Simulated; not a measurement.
# Dielectric response of NaH (001) films, part 4 of 5

Aim: the electronic and static ε of rocksalt NaH (001) from films of several thicknesses in a field.

Plane-wave DFT, PBE, built-in PAW (the session's first sound run).

So far. Step 17 (Response with the atoms relaxed, 10 atoms, units 5): The induced dipole is that of a conductor 11.79 Å thick. Step 18 (Relaxing the film, 16 atoms, units 8): The gap is 3.36 eV, with the valence edge 4.23 eV and the conduction edge 0.87 eV under the upper vacuum level.

### Step 19. The series together

Times are for 8 threads of Arm Neoverse N1, shared host. Results by setting:

```
no.  units  gap by band count (eV)  ionisation energy, upper face (eV)  electron affinity, upper face (eV)   time  memory (GiB)
  1      3                   3.220                               4.188                              0.9679  5.3 s          0.64
  2      5                   3.334                               4.223                              0.8885   11 s          0.81
  3      8                   3.360                               4.234                              0.8743   25 s           1.2
```

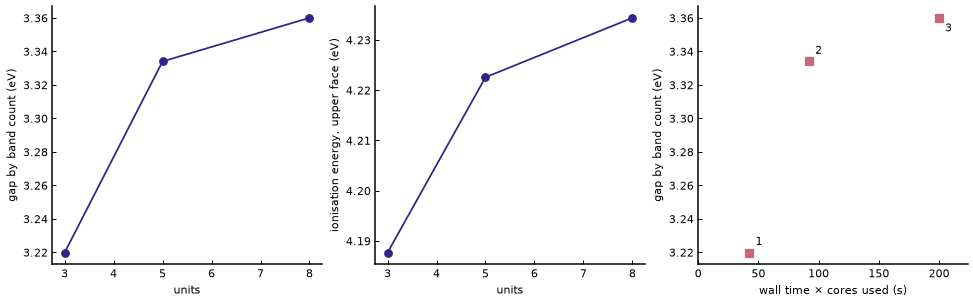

The series as plots; the last panel sets the first result against cost, with the runs numbered as in the table.

The valence density, planar mean (3) oscillates, so the rows of the table below give means over windows of 2 Å about each position, cut where the curve ends. Its maxima inside the range that stand out by 2 % of the span (Å: e/Å³): 9.0: 1.06, 11.4: 1.07, 13.9: 1.06. Its minima: 10.3: 0.0404, 12.6: 0.0404.

The runs together. The valence density, planar mean by z; means over each step:

| z (Å) | 3 (e/Å³) | 5 (e/Å³) | 8 (e/Å³) |
| --- | --- | --- | --- |
| 4 | 3.8e-6 | 3.5e-6 | 3.0e-6 |
| 6 | 5.3e-4 | 4.9e-4 | 4.2e-4 |
| 8 | 0.182 | 0.163 | 0.136 |
| 10 | 0.278 | 0.292 | 0.312 |
| 12 | 0.388 | 0.392 | 0.397 |
| 14 | 0.407 | 0.411 | 0.411 |
| 16 | 0.00430 | 0.408 | 0.405 |
| 18 | 3.4e-5 | 0.365 | 0.346 |
| 20 | 0 | 0.0689 | 0.230 |
| 22 | 0 | 3.1e-4 | 0.334 |

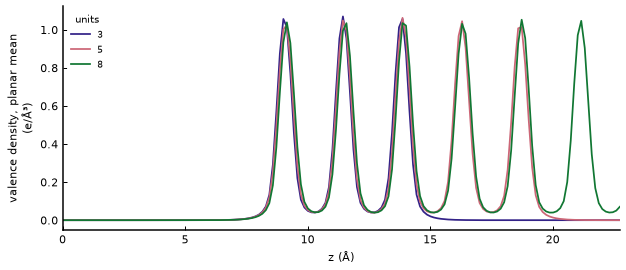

Valence density, planar mean against z.

### Step 20. The relaxed film, single point, 16 atoms, units 8

The next thickness, treated alike, so that differences show the interior and the faces cancel.

Contents of input.yaml:

```yaml
crystal:
  lattice:
    - [3.45068109, 0.0, 0.0]
    - [0.0, 3.45068109, 0.0]
    - [0.0, 0.0, 35.08]
  atoms:
    - { symbol: Na, position: [0.5, 0.5, 0.2609199124] }
    - { symbol: H, position: [0.0, 0.0, 0.260102464] }
    - { symbol: Na, position: [0.0, 0.0, 0.3288024276] }
    - { symbol: H, position: [0.5, 0.5, 0.3288790643] }
    - { symbol: Na, position: [0.5, 0.5, 0.3972837232] }
    - { symbol: H, position: [0.0, 0.0, 0.3972802554] }
    - { symbol: Na, position: [0.0, 0.0, 0.4657764905] }
    - { symbol: H, position: [0.5, 0.5, 0.4657729663] }
    - { symbol: Na, position: [0.5, 0.5, 0.5342235089] }
    - { symbol: H, position: [0.0, 0.0, 0.5342270346] }
    - { symbol: Na, position: [0.0, 0.0, 0.6027162752] }
    - { symbol: H, position: [0.5, 0.5, 0.6027197449] }
    - { symbol: Na, position: [0.5, 0.5, 0.6711975727] }
    - { symbol: H, position: [0.0, 0.0, 0.6711209376] }
    - { symbol: Na, position: [0.0, 0.0, 0.7390800869] }
    - { symbol: H, position: [0.5, 0.5, 0.7398975355] }
kpoints:
  mp_grid: { grid: [8, 8, 1] }
hamiltonian:
  xc: pbe
scf:
  occupations: { method: fixed }
  convergence: { dr2_threshold: 1.0e-09 }
efield:
  axis: 3
  dipole_correction: true
  ramp_position: 0.97
  ramp_width: 0.06
output:
  eigenvalues: true
  dos: { projected: true, e_range: [-7, 7] }
  write_potential: true
  write_density: true
  volumetric_format: npy
checkpoint:
  write: end8.run
  compress: false
  write_wavefunctions: false
```

Launch:

```sh
$ dft run input.yaml --threads 8 --pin off --max-ram 12288MiB --backend cpu --events-out ev --progress --plain --runs-dir out
```

Numbers of over 12 decimals in the logs are rounded to 6 here.

Output:

```text
[...]
Crystal: 16 atoms, lattice volume = 417.705 Å³
Basis set: ecut = 420 eV, 8145 PW (Γ)
Bands: 56, of which v1, the nominal top of the filled ones, is band 40 counted from 1 (39 counted from 0)
Symmetry: 8 space group operations
k-points: 15 of 64
[...]
k-point 1: bands = [... 36 lower, -3.2914, -2.7233, -2.1958, -1.7997, 2.1267, 2.1377, 3.1840, 3.5701, ... 12 higher]
  k-point 2: bands = [... 36 lower, -2.9070, -2.4248, -2.0169, -1.7459, 2.5616, 2.5672, 3.5855, 3.6020, ... 12 higher]
  k-point 14: bands = [... 36 lower, -1.6091, -1.6091, -1.4023, -1.4023, 3.0556, 3.0556, 3.2705, 3.2705, ... 12 higher]
[key lines of the parts left out:]
SCF converged after 7 iterations
Free energy (F): -12021.126651 eV
Fermi energy:    -1.402269 eV
Dipole field:    D = 0.000000 V/Å  (p = 0.000000 e·Å, saw-weighted, corrected)
Work function:   Φ+ = 4.2344 eV   Φ− = 4.2343 eV
```

Run time: 8.4 s. Hardware: 8 threads of Arm Neoverse N1, shared host; peak memory 1.2 GiB; 64 s of CPU time.

Running mean over 2.44 Å of the planar mean; the ramp of the sawtooth is left out. Table of electron's electrostatic potential energy less the highest filled level by z:

| z (Å) | electron's electrostatic potential energy less the highest filled level (eV) |
| --- | --- |
| 5.0 | 4.23 |
| 7.5 | 3.51 |
| 10.0 | 0.0171 |
| 12.5 | 0.0452 |
| 15.0 | 0.0289 |
| 17.5 | 0.0118 |
| 20.0 | 0.0191 |
| 22.5 | 0.0276 |
| 25.0 | -0.00794 |
| 27.5 | 3.34 |
| 30.0 | 4.23 |

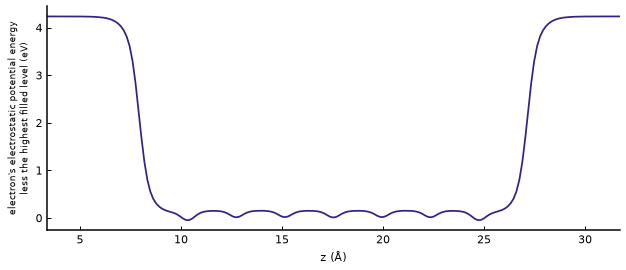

Electron's electrostatic potential energy less the highest filled level against z.

The gap is 3.36 eV, with the valence edge 4.23 eV and the conduction edge 0.87 eV under the upper vacuum level.

### Step 21. Single point, 16 atoms, units 8, field 0.1 V/Å

Changes to input.yaml since step 20:

```diff
@@ -28,3 +28,3 @@
   occupations: { method: fixed }
-  convergence: { dr2_threshold: 1.0e-09 }
+  convergence: { dr2_threshold: 1.0e-10 }
 efield:
@@ -34,5 +34,4 @@
   ramp_width: 0.06
+  amplitude: 0.1
 output:
-  eigenvalues: true
-  dos: { projected: true, e_range: [-7, 7] }
   write_potential: true
@@ -40,5 +39 @@
   volumetric_format: npy
-checkpoint:
-  write: end8.run
-  compress: false
-  write_wavefunctions: false
```

Output:

```text
[...]
Crystal: 16 atoms, lattice volume = 417.705 Å³
Basis set: ecut = 420 eV, 8145 PW (Γ)
Bands: 56, of which v1, the nominal top of the filled ones, is band 40 counted from 1 (39 counted from 0)
Symmetry: 8 space group operations
k-points: 15 of 64
[...]
k-point 0: bands = [... 36 lower, -3.4336, -2.8458, -2.2880, -1.8158, 1.5275, 2.3755, 2.6052, 3.4220, ... 12 higher]
  k-point 1: bands = [... 36 lower, -3.2920, -2.7266, -2.2006, -1.7596, 1.6981, 2.5406, 2.7928, 3.5349, ... 12 higher]
  k-point 2: bands = [... 36 lower, -2.9100, -2.4330, -2.0278, -1.6889, 2.1534, 2.9533, 3.3101, 3.5207, ... 12 higher]
  k-point 14: bands = [... 36 lower, -1.6275, -1.5443, -1.4756, -1.1380, 2.9932, 2.9932, 3.2829, 3.2829, ... 12 higher]
[key lines of the parts left out:]
SCF converged after 11 iterations
Free energy (F): -12021.131159 eV
Fermi energy:    -1.137979 eV
Dipole field:    D = 0.039066 V/Å  (p = 0.090180 e·Å, saw-weighted, corrected)
```

Wall time 9.5 s (8 threads); peak memory 1.2 GiB; 73 s of CPU time.

The dipole is 0.0902 e·Å, and the gap on the mesh 2.665 eV.

### Step 22. Single point, 16 atoms, units 8, field -0.1 V/Å

Changes to input.yaml since step 21:

```diff
@@ -34,3 +34,3 @@
   ramp_width: 0.06
-  amplitude: 0.1
+  amplitude: -0.1
 output:
```

Output:

```text
[...]
Crystal: 16 atoms, lattice volume = 417.705 Å³
Basis set: ecut = 420 eV, 8145 PW (Γ)
Bands: 56, of which v1, the nominal top of the filled ones, is band 40 counted from 1 (39 counted from 0)
Symmetry: 8 space group operations
k-points: 15 of 64
[...]
k-point 0: bands = [... 36 lower, -3.4336, -2.8458, -2.2880, -1.8158, 1.5275, 2.3755, 2.6052, 3.4220, ... 12 higher]
  k-point 1: bands = [... 36 lower, -3.2920, -2.7266, -2.2006, -1.7596, 1.6981, 2.5406, 2.7928, 3.5349, ... 12 higher]
  k-point 2: bands = [... 36 lower, -2.9100, -2.4330, -2.0278, -1.6889, 2.1534, 2.9533, 3.3101, 3.5207, ... 12 higher]
  k-point 14: bands = [... 36 lower, -1.6275, -1.5443, -1.4756, -1.1380, 2.9932, 2.9932, 3.2829, 3.2829, ... 12 higher]
[key lines of the parts left out:]
SCF converged after 11 iterations
Free energy (F): -12021.131159 eV
Fermi energy:    -1.137979 eV
Dipole field:    D = -0.039066 V/Å  (p = -0.090180 e·Å, saw-weighted, corrected)
```

Elapsed: 9.4 s, on 8 threads; peak memory 1.2 GiB.

The dipole is -0.0902 e·Å, and the gap on the mesh 2.665 eV.

### Step 23. Response with the atoms held, 16 atoms, units 8

This step: plane-wave DFT, PBE, built-in PAW; response to a field along the normal, atoms held.

Local field over the applied field, running mean. From the potentials at -0.1 and 0.1 V/Å; running mean over 2.44 Å, taken twice. Table of local field over applied field by z:

```csv
z (Å),local field over applied field
6,0.943
8,0.552
10,0.301
12,0.319
14,0.322
16,0.322
18,0.322
20,0.322
22,0.322
24,0.312
26,0.350
28,0.776
30,0.987
```

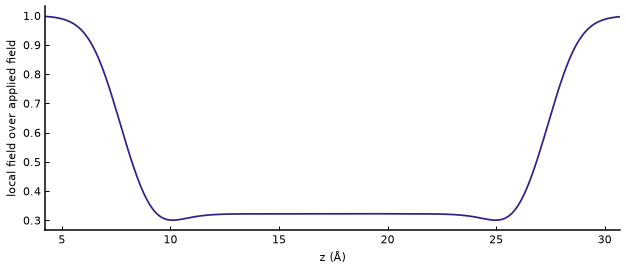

Local field over applied field, plotted against z.

The induced dipole is that of a conductor 13.70 Å thick.

### Step 24. Field on, atoms free, 16 atoms, units 8, field 0.05 V/Å

This step: plane-wave DFT, PBE, built-in PAW.

The same pair of relaxations in the field for this thickness.

Changes to input.yaml since step 22:

```diff
@@ -34,3 +34,6 @@
   ramp_width: 0.06
-  amplitude: -0.1
+  amplitude: 0.05
+relax:
+  f_tol: 0.0006
+  max_steps: 70
 output:
```

Output:

```text
[...]
Crystal: 16 atoms, lattice volume = 417.705 Å³
Basis set: ecut = 420 eV, 8145 PW (Γ), exchange–correlation on 48×48×480 points (8 copies of the dense FFT grid, shifted against one another)
Bands: 56, of which v1, the nominal top of the filled ones, is band 40 counted from 1 (39 counted from 0)
Symmetry: 8 space group operations
k-points: 15 of 64
[...]
- { symbol: Na, position: [0, 0.0, 0.465842] }
    - { symbol: H, position: [0.5, 0.5, 0.465688] }
    - { symbol: Na, position: [0.5, 0.5, 0.534318] }
    - { symbol: H, position: [0, 0.0, 0.534161] }
    - { symbol: Na, position: [0, 0.0, 0.602786] }
    - { symbol: H, position: [0.5, 0.5, 0.602638] }
    - { symbol: Na, position: [0.5, 0.5, 0.671289] }
    - { symbol: H, position: [0, 0.0, 0.671073] }
    - { symbol: Na, position: [0, 0.0, 0.739220] }
    - { symbol: H, position: [0.5, 0.5, 0.739781] }
[key lines of the parts left out:]
SCF converged after 5 iterations
Free energy (F): -12021.128113 eV
Fermi energy:    -1.363382 eV
Dipole field:    D = 0.025970 V/Å  (p = 0.059949 e·Å, saw-weighted, corrected)
```

Run time: 21 s. Hardware: 8 threads; peak memory 1.2 GiB; 2.7 min of CPU time.

The relaxation took 4 steps and lowered the energy by 3.8e-4 eV; the largest force on the free atoms ends at 7.6e-5 eV/Å.

The dipole is 0.0599 e·Å, and the gap on the mesh 3.222 eV.

### Step 25. Field on, atoms free, 16 atoms, units 8, field -0.05 V/Å

The opposite sign, again from the field-free geometry; the difference of the two cancels what relaxes without a field.

Changes to input.yaml since step 24:

```diff
@@ -34,3 +34,3 @@
   ramp_width: 0.06
-  amplitude: 0.05
+  amplitude: -0.05
 relax:
```

Output:

```text
[...]
Crystal: 16 atoms, lattice volume = 417.705 Å³
Basis set: ecut = 420 eV, 8145 PW (Γ), exchange–correlation on 48×48×480 points (8 copies of the dense FFT grid, shifted against one another)
Bands: 56, of which v1, the nominal top of the filled ones, is band 40 counted from 1 (39 counted from 0)
Symmetry: 8 space group operations
k-points: 15 of 64
[...]
- { symbol: Na, position: [0, 0.0, 0.465682] }
    - { symbol: H, position: [0.5, 0.5, 0.465838] }
    - { symbol: Na, position: [0.5, 0.5, 0.534158] }
    - { symbol: H, position: [0, 0.0, 0.534312] }
    - { symbol: Na, position: [0, 0.0, 0.602626] }
    - { symbol: H, position: [0.5, 0.5, 0.602792] }
    - { symbol: Na, position: [0.5, 0.5, 0.671140] }
    - { symbol: H, position: [0, 0.0, 0.671210] }
    - { symbol: Na, position: [0, 0.0, 0.739023] }
    - { symbol: H, position: [0.5, 0.5, 0.740023] }
[key lines of the parts left out:]
SCF converged after 5 iterations
Free energy (F): -12021.128113 eV
Fermi energy:    -1.363342 eV
Dipole field:    D = -0.025967 V/Å  (p = -0.059941 e·Å, saw-weighted, corrected)
```

Run time: 28 s. Hardware: 8 threads; peak memory 1.2 GiB; 3.6 min of CPU time.

The relaxation took 6 steps and lowered the energy by 3.8e-4 eV; the largest force on the free atoms ends at 4.5e-5 eV/Å.

The dipole is -0.0599 e·Å, and the gap on the mesh 3.221 eV.

### Step 26. Response with the atoms relaxed, 16 atoms, units 8

This step: plane-wave DFT, PBE, built-in PAW; response to a field along the normal, atoms relaxed.

Local field over the applied field, running mean. From the potentials at -0.05 and 0.05 V/Å; running mean over 2.44 Å, taken twice. The local field over applied field by z:

| z (Å) | local field over applied field |
| --- | --- |
| 5.0 | 0.991 |
| 7.5 | 0.575 |
| 10.0 | 0.0264 |
| 12.5 | 0.120 |
| 15.0 | 0.106 |
| 17.5 | 0.108 |
| 20.0 | 0.106 |
| 22.5 | 0.119 |
| 25.0 | 0.0323 |
| 27.5 | 0.543 |
| 30.0 | 0.989 |

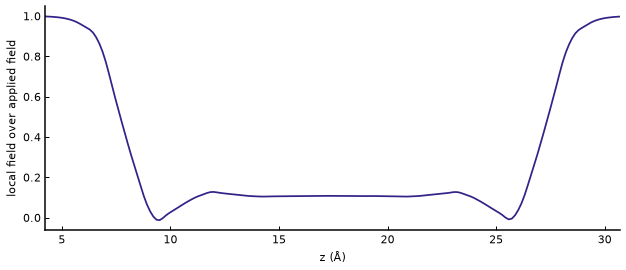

Local field over applied field against z.

The induced dipole is that of a conductor 18.22 Å thick.

### Step 27. Electronic ε from the series

This step: plane-wave DFT, PBE, built-in PAW; permittivity from the thickness series, atoms held.

Each added layer adds t(1 − 1/ε) to the dipole term, so the slope against thickness gives ε without a choice of where the film ends.

This step gave:

```
slope                : 0.6779
intercept of the fit : 2.295 Å
ε of the interior    : 3.105
```

Table of equivalent conductor thickness by distance between the outer atoms:

```csv
distance between the outer atoms (Å),equivalent conductor thickness (Å)
4.82,5.56
9.62,8.82
16.83,13.7
```

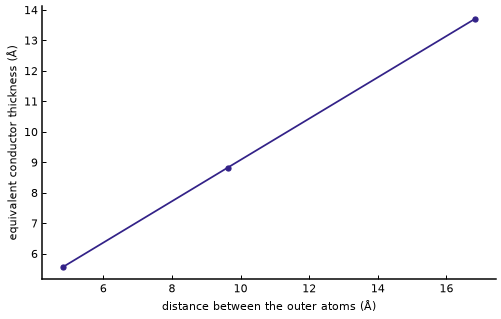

Equivalent conductor thickness against distance between the outer atoms.

By hand, from the thinnest and the thickest film: slope = (13.704 − 5.563) / (16.831 − 4.823) = 0.678, so ε = 1/(1 − 0.678) = 3.11.

### Step 28. Static ε from the series

This step: plane-wave DFT, PBE, built-in PAW; permittivity from the thickness series, atoms relaxed.

The same fit for the relaxed films. The nearer its slope lies to 1, the more ε hangs on small errors.

Numbers from this step:

* slope: 0.8919
* intercept of the fit: 3.207 Å
* ε of the interior: 9.254

Table of equivalent conductor thickness by distance between the outer atoms:

```csv
distance between the outer atoms (Å),equivalent conductor thickness (Å)
4.82,7.51
9.62,11.8
16.83,18.2
```

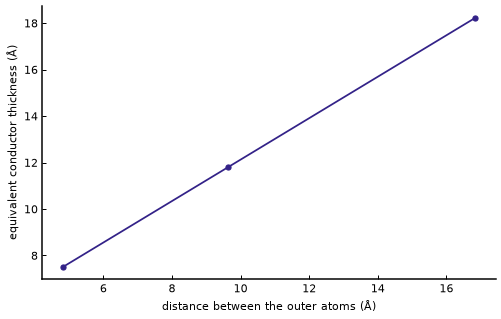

Equivalent conductor thickness, plotted against distance between the outer atoms.

By hand, from the thinnest and the thickest film: slope = (18.219 − 7.507) / (16.832 − 4.821) = 0.892, so ε = 1/(1 − 0.892) = 9.25. One nm of such a film has the capacitance of 3.9/9.25 = 0.42 nm of SiO₂ (its equivalent oxide thickness).

### Step 29. The bulk crystal

This step: plane-wave DFT, PBE, built-in PAW.

System of this step: rocksalt NaH. Symmetry: Fm-3m, No. 225, cubic system. The conventional cell has a = 4.880 Å, b = 4.880 Å, c = 4.880 Å, α = 90.00°, β = 90.00°, γ = 90.00°. Nearest to Na lie 6 H at 2.44 Å. H has 6 Na at 2.44 Å nearest. Farther neighbours are not listed.

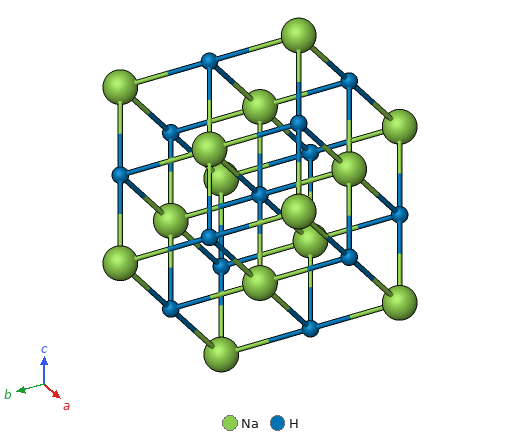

The cell of this step (sodium green, hydrogen blue). Some periodic images of atoms are drawn too.

Band edges are better read in the bulk than in a thin slab, where confinement and surface states shift them. The bulk run gives them against its mean potential.

Contents of input.yaml:

```yaml
crystal:
  lattice:
    - [0.0, 2.44, 2.44]
    - [2.44, 0.0, 2.44]
    - [2.44, 2.44, 0.0]
  atoms:
    - { symbol: Na, position: [0.0, 0.0, 0.0] }
    - { symbol: H, position: [0.5, 0.5, 0.5] }
kpoints:
  mp_grid: { grid: [10, 10, 10] }
  band_path: { path: [VBM, CBM], npoints: 1 }
hamiltonian:
  xc: pbe
scf:
  occupations: { method: fixed }
  convergence: { dr2_threshold: 1.0e-09 }
output:
  eigenvalues: true
checkpoint:
  write: bulk.run
  compress: false
  write_wavefunctions: false
```

Output:

```text
[...]
Crystal: 2 atoms, lattice volume = 29.054 Å³
Basis set: ecut = 420 eV, 537 PW (Γ)
Bands: 9, of which v1, the nominal top of the filled ones, is band 5 counted from 1 (4 counted from 0)
Symmetry: 48 space group operations
[...]
k-points: 47 of 1000
[...]
SCF iter   1: F=—  HF=-1502.678946 eV  |F-HF|=—  |Δ(HF+E_count)|=         —  Δρ=4.30e-4  dr2=3.67e-5  ethr=1.77e-3  ⟨swp⟩=4.6  Hψ=2399  notcnv=0  defer=82
[...]
SCF iter   6: F=-1502.678820 eV  HF=-1502.678820 eV  |F-HF|=1.01e-10  |Δ(HF+E_count)|=  3.71e-11  Δρ=8.33e-7  dr2=1.74e-10  ethr=3.69e-12  ⟨swp⟩=2.9  Hψ=2025  notcnv=0
SCF 1 converged in 6 iterations: F = -1502.678820 eV  dr2 = 1.74e-10
[...]
SCF converged after 6 iterations
Free energy (F): -1502.678820 eV
[...]
Internal energy: -1502.678820 eV  (E = F + TS)
E sigma→0 (E₀):  -1502.678820 eV
Fermi energy:    0.662100 eV
[...]
--- Band table (eV; the first three rows and the last of 47) ---
[...]
```

Run time: 0.72 s. Hardware: 8 threads; peak memory 0.28 GiB; 2.7 s of CPU time.

This step gave:

```
gap on the k-mesh                  : 3.731 eV
gap along the path                 : 3.714 eV
smallest direct gap along the path : 4.557 eV
gap, the smaller of path and mesh  : 3.714 eV
```

The gap is 3.71 eV.

### Step 30. Band edges against the vacuum, levels PBE

This step: plane-wave DFT, PBE, built-in PAW; band edges against the vacuum, bulk levels by PBE.

System of this step: NaH (001), 8 units. The cell holds 16 atoms: 8 Na and 8 H. Cell: a = 3.451 Å, b = 3.451 Å, c = 35.080 Å, α = 90.0°, β = 90.0°, γ = 90.0°. It derives from NaH (rocksalt NaH). Vacuum lies along c.

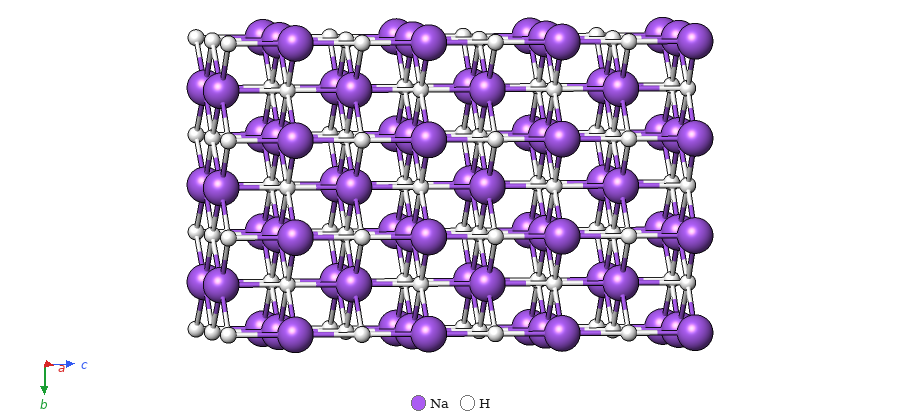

The cell of this step (sodium purple, hydrogen white). 2×3×1 cells are drawn. Some periodic images of atoms are drawn too.

The averaged potential in the middle of the thickest slab ties the bulk's levels to the vacuum level.

Contents of align.yaml:

```yaml
surface:
  bulk: { run: bulk.run }
  slab: { run: end8.run, axis: 3 }
  face: plus
  period: 2.44
```

Launch:

```sh
$ dft align-bands align.yaml -- --threads 8 --pin off
```

Output:

```text
plus face
ionisation energy 4.457 eV
electron affinity 0.743 eV
  bulk: levels by pbe on the potential of pbe; from 16.32 to 18.76 Å its average varies by 0.1410 eV and climbs by +0.0000; the bulk's density to 1.59 % (its layers are strained against the bulk's: take a thicker slab or side, or run the bulk at their strain)
  vacuum: slopes by 0.0000 eV/Å; line-up 4.1339 eV
  the slab's own level stands +0.222 eV from the bulk's
  of the slab's run: its band edges are its mesh's, and a band can turn off it. A run with kpoints.band_path: { path: [VBM, CBM], npoints: 1 } finds the zone's; the potential's macroscopic average varies by 0.1410 eV from 16.320 to 18.760 Å, more than 0.03 eV: the crystal is too thin there to have an interior, or the window reaches out of it, or the period is not the layers'
```

Wall time 0.1 s (8 threads).

Numbers from this step:

| Property | Result |
| --- | --- |
| ionisation energy | 4.457 eV |
| electron affinity | 0.7431 eV |
| slab level shift | 0.2225 eV |

Check by hand: ionisation energy less affinity, 4.46 − (0.74) = 3.71 eV, is the bulk gap at this level.

The program warns that the averaged potential varies by 0.14 eV in the slab's middle, which these edges carry as an error.

(Part 4 of 5 ends here.)

[Logs are printed without paths, hosts, clocks, repeated set-up lines and the standing remarks that a program may print on its own settings, such as how far it seeks lower states.]

[Hosts, paths, dates, database ids (printed as entryN), source tags and the programs' standing remarks are cut or masked in the printed files.]

[Maps of the electrostatic potential energy from the program leave out the sawtooth potential of an applied field or a dipole correction, so their vacuum need not be flat; planar profiles and work functions include it.]
